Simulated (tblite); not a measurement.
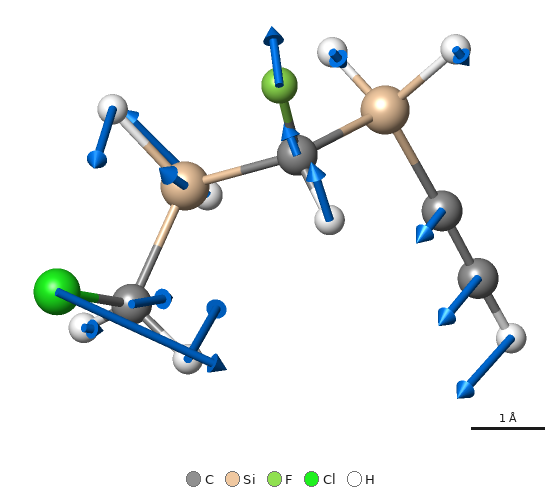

This is a relaxation of C$_{4}$H$_{8}$ClFSi$_{2}$. The starting structure is drawn; blue arrows show the displacements, at their true length. The two geometries are superimposed by the best rigid fit.

Style: ball-and-stick. Shown at a tilt.

Theory: GFN2-xTB geometry optimisation, gas phase in tblite 0.8.0. 

Q: What happened in the run?

A: The atom that moves furthest after the best rigid fit is the Cl atom (2.76 Å). By element the largest moves are Cl 2.76 Å, H 2.07 Å, C 1.14 Å, F 0.98 Å, Si 0.59 Å. Among the contacts that change: Si–Si 2.973 → 3.305 Å, C–Si 1.845 → 1.914 Å, C–Si 1.874 → 1.929 Å, C–Si 1.866 → 1.909 Å. Bond angles that change, for instance: Si–C–Si 106.1° → 118.6°, Si–C–H 106.6° → 112.5°, C–Si–C 112.9° → 108.1°. Among other motions, groups turn about C–Si by about 80°, C–Si by about 25°. Over 226 geometry steps the energy falls by 44.7 kJ/mol.

Time and hardware: the GFN2-xTB geometry optimisation behind this (16 atoms in its input) needed 3.6 s of wall time on one thread of Arm Neoverse N1, with a peak memory of 0.18 GiB. The host was shared, so the time is rough.
